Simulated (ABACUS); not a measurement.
Run report: NaTb2Sc2FeO9, band-structure run (part 1 of 3)

- system: NaTb2Sc2FeO9 (P1, 15 atoms in the cell)
- method: Kohn-Sham DFT of a periodic cell, PBE, PseudoDojo NC SR 0.4.1 PBE standard, lanthanides 3+ (f in core), spin-polarised (ABACUS 3.10.1)

The structure was built on a prototype by a generator; it need not be a known phase. It belongs to a series of runs on one base structure; here: bands on the converged density.

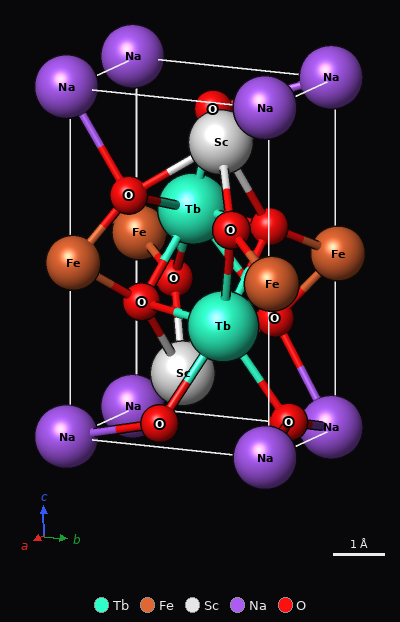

*The input geometry (ball-and-stick view of the cell of the calculation, seen slightly off an axis). An atom can appear more than once, as a periodic image.*

### Input file
```
INPUT_PARAMETERS
suffix              NaTb2Sc2FeO9
calculation         nscf
basis_type          pw
pseudo_dir          ./
symmetry            -1
dft_functional      pbe
ecutwfc             90.0
pseudo_rcut         10
nspin               2
nbands              83
ks_solver           dav
smearing_method     fd
smearing_sigma      0.00367493
scf_thr             1e-08
scf_nmax            100
mixing_type         broyden
mixing_beta         0.4
init_chg            file
pw_diag_thr         1e-07
out_band            1
kpar                8
```

### File STRU
```
ATOMIC_SPECIES
Tb 158.9254 Tb.upf
Fe 55.8450 Fe.upf
Sc 44.9559 Sc.upf
Na 22.9898 Na.upf
O 15.9990 O.upf

LATTICE_CONSTANT
1.8897261246

LATTICE_VECTORS
5.4260100000 0.0004400000 -0.0003700000
2.6343900000 4.7512900000 -0.0002000000
0.0035800000 0.0114800000 7.0380000000

ATOMIC_POSITIONS
Direct

Tb
0.0
2
0.7144200000 0.6745200000 0.3337100000 1 1 1 mag 0
0.3409200000 0.3984000000 0.6211600000 1 1 1 mag 0

Fe
0.0
1
0.0112300000 0.0183400000 0.5015500000 1 1 1 mag 3

Sc
0.0
2
0.6738800000 0.6494700000 0.8548700000 1 1 1 mag 0
0.3257600000 0.3414200000 0.1457500000 1 1 1 mag 0

Na
0.0
1
0.0135800000 0.9850200000 0.0032100000 1 1 1 mag 0

O
0.0
9
0.8850500000 0.7730100000 0.6290300000 1 1 1 mag 0
0.1418200000 0.2375600000 0.3959000000 1 1 1 mag 0
0.1208000000 0.7389400000 0.3093300000 1 1 1 mag 0
0.3807300000 0.7965100000 0.5971900000 1 1 1 mag 0
0.6539400000 0.2432800000 0.3727200000 1 1 1 mag 0
0.5338100000 0.9444700000 0.0607400000 1 1 1 mag 0
0.9397600000 0.4297700000 0.0607800000 1 1 1 mag 0
0.3898800000 0.5168300000 0.9172200000 1 1 1 mag 0
0.8744100000 0.2524600000 0.6968500000 1 1 1 mag 0
```

### File KPT
```
K_POINTS
11
Line
0.50000000 0.00000000 0.00000000 6 // X
0.00000000 0.00000000 0.00000000 6 // G
0.00000000 0.00000000 -0.50000000 1 // Y
0.50000000 0.00000000 -0.50000000 6 // L
0.00000000 0.00000000 0.00000000 6 // G
0.00000000 0.50000000 0.50000000 1 // Z
0.50000000 0.50000000 0.50000000 6 // N
0.00000000 0.00000000 0.00000000 6 // G
0.00000000 0.50000000 0.00000000 1 // M
0.50000000 0.50000000 0.00000000 6 // R
0.00000000 0.00000000 0.00000000 1 // G
```

Machine: 8 threads of AMD EPYC (Zen 5), 32 GiB of memory available, shared host.

Launched with:
```bash
OMP_NUM_THREADS=1 mpirun -np 8 abacus > log
```

### Log
```
ABACUS v3.10.1

               Atomic-orbital Based Ab-initio Computation at UStc

 ------------------------------------------------------------------------------------

 READING GENERAL INFORMATION
                           global_out_dir = OUT.NaTb2Sc2FeO9/
                           global_in_card = INPUT
                               pseudo_dir = ./
                              orbital_dir =
                                    DSIZE = 8
                                    GSIZE = 1

 READING UNITCELL INFORMATION
                                    ntype = 5
                  lattice constant (Bohr) = 1.88973
              lattice constant (Angstrom) = 1

 READING ATOM TYPE 1
                               atom label = Tb
                      L=0, number of zeta = 1
                      L=1, number of zeta = 1
                      L=2, number of zeta = 1
             number of atom for this type = 2
               magnetization of element 1 = 0

 READING ATOM TYPE 2
                               atom label = Fe
                      L=0, number of zeta = 1
                      L=1, number of zeta = 1
                      L=2, number of zeta = 1
             number of atom for this type = 1
               magnetization of element 2 = 3

 READING ATOM TYPE 3
                               atom label = Sc
                      L=0, number of zeta = 1
                      L=1, number of zeta = 1
                      L=2, number of zeta = 1
             number of atom for this type = 2
               magnetization of element 3 = 0

 READING ATOM TYPE 4
                               atom label = Na
                      L=0, number of zeta = 1
                      L=1, number of zeta = 1
                      L=2, number of zeta = 1
             number of atom for this type = 1
               magnetization of element 4 = 0

 READING ATOM TYPE 5
                               atom label = O
                      L=0, number of zeta = 1
                      L=1, number of zeta = 1
                      L=2, number of zeta = 1
             number of atom for this type = 9
               magnetization of element 5 = 0

                        TOTAL ATOM NUMBER = 15
DIRECT COORDINATES
    atom                   x                   y                   z     mag                  vx                  vy                  vz
taud_Tb1            0.7144200000        0.6745200000        0.3337100000  0.0000        0.0000000000        0.0000000000        0.0000000000
taud_Tb2            0.3409200000        0.3984000000        0.6211600000  0.0000        0.0000000000        0.0000000000        0.0000000000
taud_Fe1            0.0112300000        0.0183400000        0.5015500000  3.0000        0.0000000000        0.0000000000        0.0000000000
taud_Sc1            0.6738800000        0.6494700000        0.8548700000  0.0000        0.0000000000        0.0000000000        0.0000000000
taud_Sc2            0.3257600000        0.3414200000        0.1457500000  0.0000        0.0000000000        0.0000000000        0.0000000000
taud_Na1            0.0135800000        0.9850200000        0.0032100000  0.0000        0.0000000000        0.0000000000        0.0000000000
taud_O1            0.8850500000        0.7730100000        0.6290300000  0.0000        0.0000000000        0.0000000000        0.0000000000
taud_O2            0.1418200000        0.2375600000        0.3959000000  0.0000        0.0000000000        0.0000000000        0.0000000000
taud_O3            0.1208000000        0.7389400000        0.3093300000  0.0000        0.0000000000        0.0000000000        0.0000000000
taud_O4            0.3807300000        0.7965100000        0.5971900000  0.0000        0.0000000000        0.0000000000        0.0000000000
taud_O5            0.6539400000        0.2432800000        0.3727200000  0.0000        0.0000000000        0.0000000000        0.0000000000
taud_O6            0.5338100000        0.9444700000        0.0607400000  0.0000        0.0000000000        0.0000000000        0.0000000000
taud_O7            0.9397600000        0.4297700000        0.0607800000  0.0000        0.0000000000        0.0000000000        0.0000000000
taud_O8            0.3898800000        0.5168300000        0.9172200000  0.0000        0.0000000000        0.0000000000        0.0000000000
taud_O9            0.8744100000        0.2524600000        0.6968500000  0.0000        0.0000000000        0.0000000000        0.0000000000

                          Volume (Bohr^3) = 1224.39
                             Volume (A^3) = 181.435

 Lattice vectors: (Cartesian coordinate: in unit of a_0)
             +5.42601            +0.00044            -0.00037
             +2.63439            +4.75129             -0.0002
             +0.00358            +0.01148              +7.038
 Reciprocal vectors: (Cartesian coordinate: in unit of 2 pi/a_0)
            +0.184306            -0.10219        +7.29361e-05
         -1.70913e-05           +0.210479        -0.000343312
         +9.68879e-06        +6.08909e-07           +0.142086
 The esolver type has been set to : ksdft_pw

                PAO radial cut off (Bohr) = 10

 Read in pseudopotential file is Tb.upf
                     pseudopotential type = NC
          exchange-correlation functional = PBE
                 nonlocal core correction = 1
                        valence electrons = 11
                                     lmax = 3
                           number of zeta = 4
                     number of projectors = 7
                           L of projector = 0
                           L of projector = 0
                           L of projector = 1
                           L of projector = 1
                           L of projector = 2
                           L of projector = 2
                           L of projector = 3
                PAO radial cut off (Bohr) = 10

 Read in pseudopotential file is Fe.upf
                     pseudopotential type = NC
          exchange-correlation functional = PBE
                 nonlocal core correction = 1
                        valence electrons = 16
                                     lmax = 2
                           number of zeta = 4
                     number of projectors = 6
                           L of projector = 0
                           L of projector = 0
                           L of projector = 1
                           L of projector = 1
                           L of projector = 2
                           L of projector = 2
                PAO radial cut off (Bohr) = 10

 Read in pseudopotential file is Sc.upf
                     pseudopotential type = NC
          exchange-correlation functional = PBE
                 nonlocal core correction = 1
                        valence electrons = 11
                                     lmax = 2
                           number of zeta = 4
                     number of projectors = 6
                           L of projector = 0
                           L of projector = 0
                           L of projector = 1
                           L of projector = 1
                           L of projector = 2
                           L of projector = 2
                PAO radial cut off (Bohr) = 10

 Read in pseudopotential file is Na.upf
                     pseudopotential type = NC
          exchange-correlation functional = PBE
                 nonlocal core correction = 0
                        valence electrons = 9
                                     lmax = 1
                           number of zeta = 3
                     number of projectors = 4
                           L of projector = 0
                           L of projector = 0
                           L of projector = 1
                           L of projector = 1
                PAO radial cut off (Bohr) = 10

 Read in pseudopotential file is O.upf
                     pseudopotential type = NC
          exchange-correlation functional = PBE
                 nonlocal core correction = 1
                        valence electrons = 6
                                     lmax = 2
                           number of zeta = 2
                     number of projectors = 5
                           L of projector = 0
                           L of projector = 0
                           L of projector = 1
                           L of projector = 1
                           L of projector = 2
     initial pseudo atomic orbital number = 91
 The readin total magnetization is 3

 SETUP THE ELECTRONS NUMBER
            electron number of element Tb = 11
      total electron number of element Tb = 22
            electron number of element Fe = 16
      total electron number of element Fe = 16
            electron number of element Sc = 11
      total electron number of element Sc = 22
            electron number of element Na = 9
      total electron number of element Na = 9
             electron number of element O = 6
       total electron number of element O = 54
            AUTOSET number of electrons:  = 123
                           occupied bands = 62
                                   NBANDS = 83
                                   NLOCAL = 135

%%%%%%%%%%%%%%%%%%%%%%%%%%%%%%%%%%%%%%%%%%%%%%%%%%%%%%%%%%%%%%%%%%%%%%%%%%%%%%%%%%%%%%%%%%%%%%%%%%%%%%%%%%
 Warning: the number of valence electrons in pseudopotential > 8 for Fe: [Ar] 3d6 4s2
 Warning: the number of valence electrons in pseudopotential > 3 for Sc: [Ar] 3d1 4s2
 Warning: the number of valence electrons in pseudopotential > 1 for Na: [Ne] 3s1
 Pseudopotentials with additional electrons can yield (more) accurate outcomes, but may be less efficient.
 If you're confident that your chosen pseudopotential is appropriate, you can safely ignore this warning.
%%%%%%%%%%%%%%%%%%%%%%%%%%%%%%%%%%%%%%%%%%%%%%%%%%%%%%%%%%%%%%%%%%%%%%%%%%%%%%%%%%%%%%%%%%%%%%%%%%%%%%%%%%

 SETUP THE PLANE WAVE BASIS
 energy cutoff for charge/potential (unit:Ry) = 360
            fft grid for charge/potential = [ 64, 64, 81 ]
                        fft grid division = [ 1, 1, 1 ]
        big fft grid for charge/potential = [ 64, 64, 81 ]
                                     nbxx = 331776
                                     nrxx = 331776

 SETUP PLANE WAVES FOR CHARGE/POTENTIAL
                    number of plane waves = 141141
                         number of sticks = 2635

 PARALLEL PW FOR CHARGE/POTENTIAL
     PROC   COLUMNS(POT)             PW
        1           2635         141141
 --------------- sum -------------------
        1           2635         141141
                            number of |g| = 70570
                                  max |g| = 32.564
                                  min |g| = 0

----------- Double Check Mixing Parameters Begin ------------
mixing_type: broyden
mixing_beta: 0.4
mixing_gg0: 1
mixing_gg0_min: 0.1
mixing_beta_mag: 1.6
mixing_gg0_mag: 0
mixing_ndim: 8
----------- Double Check Mixing Parameters End ------------
```
